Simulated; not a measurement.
Question: 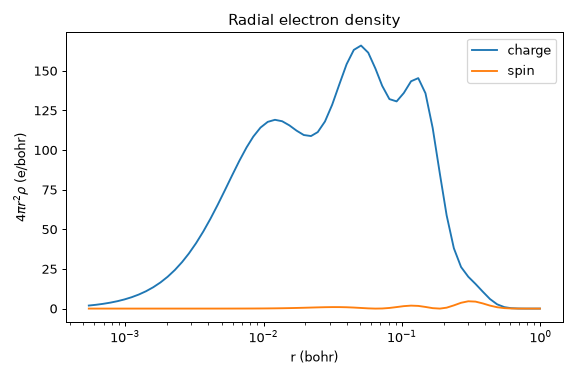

The figure shows the radial density 4 pi r^2 rho of an atom or ion with 31 electrons. Level of theory: non-relativistic Kohn-Sham, TPSS, spin-polarised, spherical densities, point nucleus; meta-GGA in the generalised Kohn-Sham scheme (a radial shooting solver on a logarithmic mesh with Libxc functionals). Describe its shells and estimate the nuclear charge.

Answer: D(r) has 3 maxima, at r = 0.0122, 0.0498, 0.127 bohr, and minima at 0.0213, 0.0879 bohr, inside which lie 1.94, 11.51 electrons. The innermost maximum, from 1s, lies near 1/Z = 0.0109 bohr (found: 0.0122), and its height grows with Z. The curve was computed for the uranium ion U61+ (Z = 92) in [Ar] 3d10 4s2 4p1; at this resolution the neighbouring elements of the same electron count fit nearly as well.

Time and hardware: the run behind this took 0.12 s on one thread (processor not recorded).
